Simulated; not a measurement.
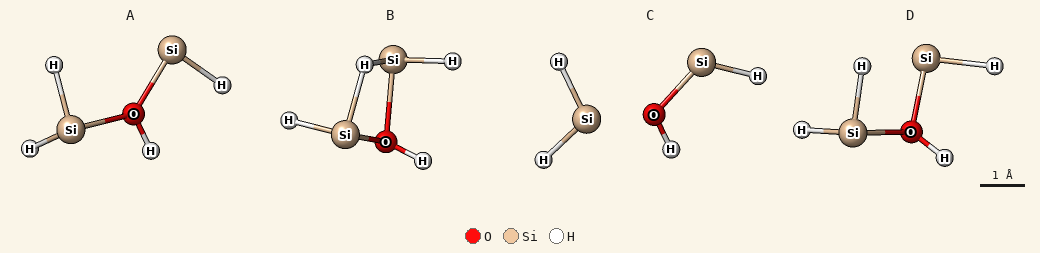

4 geometries from one relaxation of Si₂H₄O, in shuffled order. The picture is a ball-and-stick view, seen at a tilt.

It is one of the separated reactants of a reaction.

Level of theory: RKS PBE-D4/def2-SVP. Set-up: force threshold 0.03 eV/Å; at most 250 steps.

**Put them in the order of the run, from the start to the converged end.**

C, A, D, B. They are steps 0, 5, 12, 20, at +60.7 kcal/mol, +22.5 kcal/mol, +17.0 kcal/mol relative to the last. After 17 accepted moves (20 points after the start) the energy has fallen by 60.7 kcal/mol. Largest force component: 5.5 eV/Å at the start, 0.027 eV/Å at the end. The line search rejected the trial steps at points 7, 17, 19 of the run. An H atom moves most after the best rigid fit: 1.59 Å. By element the largest moves are H 1.59 Å, Si 1.15 Å, O 0.69 Å. Among the contacts that change: H–Si 3.781 → 1.739 Å, Si–Si 3.396 → 2.703 Å, O–Si 2.197 → 1.896 Å, O–Si 1.638 → 1.918 Å. New bonds form: H–Si (3.78 → 1.74 Å). Bond angles that change, for instance: O–Si–H 118.2° → 91.3°, H–Si–H 109.2° → 88.8°, Si–O–H 108.7° → 112.5°.

Cost: the run behind this (7 atoms in its input) took 22 s of wall time on 2 threads of Arm Neoverse V1. Launch command: `dft run in.yaml --threads 2 --pin off --events-out ev --progress --plain --max-ram 4352MiB`. The host was shared, so the time is rough. The program was a development build.
